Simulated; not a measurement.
## Electronic structure of C$_{2}$H$_{5}$FSi (SMILES C=C[SiH2]F) in real space

Input file:

```
crystal:
  periodic: [false, false, false]
  atoms:
    - {symbol: C, position_ang: [0.993948, -2.920862, -0.021846]}
    - {symbol: C, position_ang: [1.330830, -1.919880, 0.819210]}
    - {symbol: F, position_ang: [3.860288, -1.770437, -0.465642]}
    - {symbol: Si, position_ang: [2.996576, -1.071786, 0.750166]}
    - {symbol: H, position_ang: [1.695561, -3.281754, -0.791698]}
    - {symbol: H, position_ang: [0.011322, -3.419910, 0.020327]}
    - {symbol: H, position_ang: [0.595287, -1.589797, 1.576759]}
    - {symbol: H, position_ang: [2.862766, 0.390438, 0.448179]}
    - {symbol: H, position_ang: [3.761069, -1.246650, 2.027747]}
basis:
  gaussian:
    orbitals: def2-TZVPD
magnetization:
  spin_polarized: false
  initial_magnetization: 0
hamiltonian:
  xc: pbe0
output: {forces: true, orbitals: {seedname: orbitals}}
```

Run with:

```sh
dft run input.yaml --threads 2 --pin off --max-ram 4350MiB --events-out events.jsonl --progress --plain --runs-dir runs
```

Geometry: BLYP-D3(BJ)/def2-SVP.

Theory: isolated molecule in a Gaussian basis; Kohn-Sham density functional theory, functional PBE0.

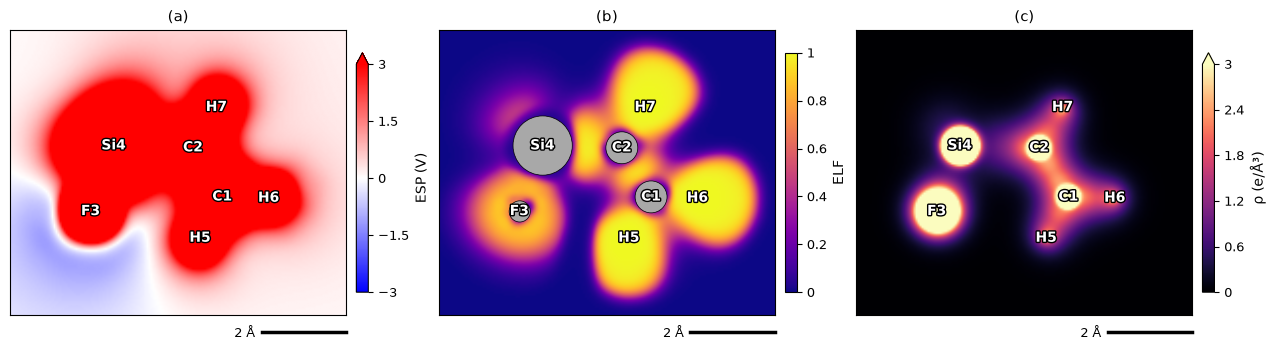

Figure 1. (a) electrostatic potential; (b) electron localisation function; (c) total electron density on the plane of atoms C1, C2 and H7. Grey discs cover the atomic cores in the ELF map.

Describe what can be read from this map.

Answer.
- Atoms in the plane: C, F, Si and H.
- C–C (1.35 Å): ρ is about 2.3 e/Å³ halfway; the ELF peaks at about 0.90 between the atoms, as expected for a covalent bond.
- Si–F (1.65 Å): the density is about 1.1 e/Å³ at the midpoint; the ELF peaks at about 0.85 in the valence shell of F, 0.6 Å from its nucleus, and is about 0.60 at the midpoint.
- C–Si (1.87 Å): ρ at the midpoint is about 0.98 e/Å³; the ELF peaks at about 0.95 between the atoms, as expected for a covalent bond.
- C–H (1.10 Å): the density is about 2 e/Å³ at the midpoint; the ELF climbs to about 1 towards the hydrogen, as it does in any bond to H (a covalent bond by its length).
- The ELF also peaks beside F3, away from the bonds: lone-pair regions.
- In this plane, outside the dense part of the molecule, the potential is most negative (−1.1 V) near F3.

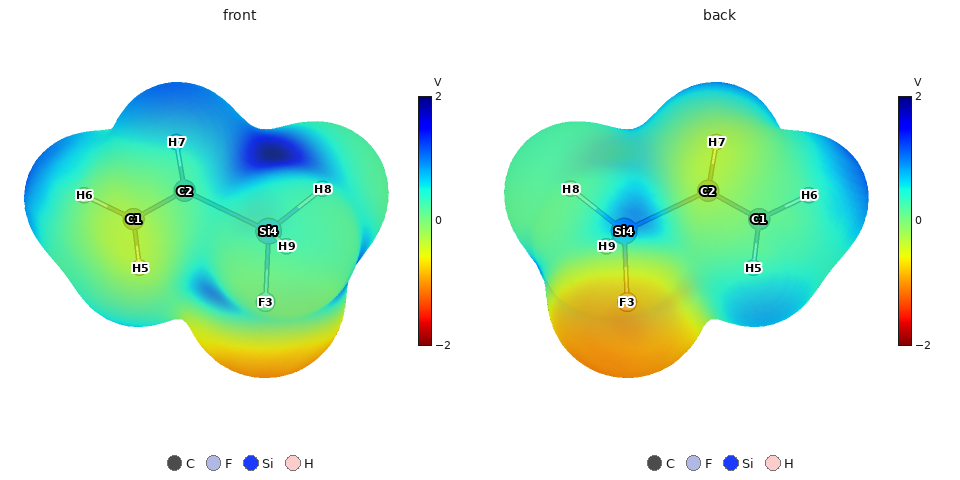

Figure 2. The molecular electrostatic potential painted on the density surface at 0.002 e/bohr³, seen from the front and from behind; the colour scale runs from red (negative) to blue (positive).

Where is the surface potential most negative and most positive?

Answer. The most negative region (about −1.1 V) lies over F3, the most positive (about +1.8 V) over Si4.

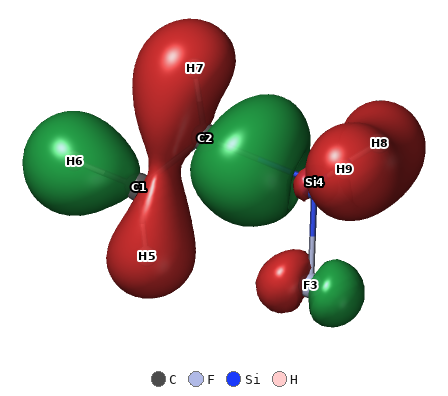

Figure 3. The HOMO−1 at ±0.1 Å⁻³ᐟ² (green and red are the two phases), seen at a tilt.

What is the character of this orbital?

Answer. Its weight (Hirshfeld) is mainly on C2 (about 30 %), Si4 (about 20 %), C1 (about 10 %), H7 (about 10 %) and H6 (about 10 %). Its energy is −9.15 eV.

The run behind this (9 atoms in its input) took 7.8 s (wall time) on 2 threads of Arm Neoverse N1. The host was shared, so the time is rough. The program was a development build.
